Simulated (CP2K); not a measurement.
# Pyridine: bond lengths and angles

Pyridine (C₅H₅N), its geometry optimised with PBE in CP2K. Hydrogen atoms carry no label.

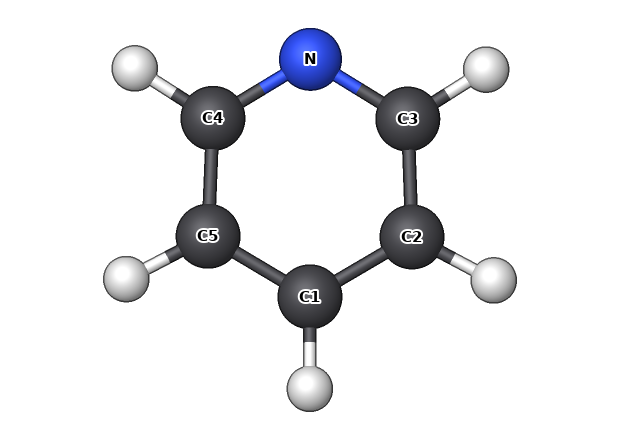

All atoms other than hydrogen lie in one plane, to within 0.01 Å. Among the bonds without hydrogen the shortest is a C–N bond with 1.345 Å, the longest a C–C bond with 1.398 Å.

```
 bond  length (Å)
C1–C2       1.396
C1–C5       1.396
C2–C3       1.398
 C3–N       1.345
 N–C4       1.345
C4–C5       1.398
```

```
   angle  degrees
C2–C1–C5    118.5
C1–C2–C3    118.6
 C2–C3–N    123.7
 C3–N–C4    116.9
 N–C4–C5    123.8
C1–C5–C4    118.5
```

Measured cost: 55 s on 4 threads of Arm Neoverse V2, shared host (CP2K, relaxation, PBE, C5H5N, 11 atoms, basis TZV2P-MOLOPT).
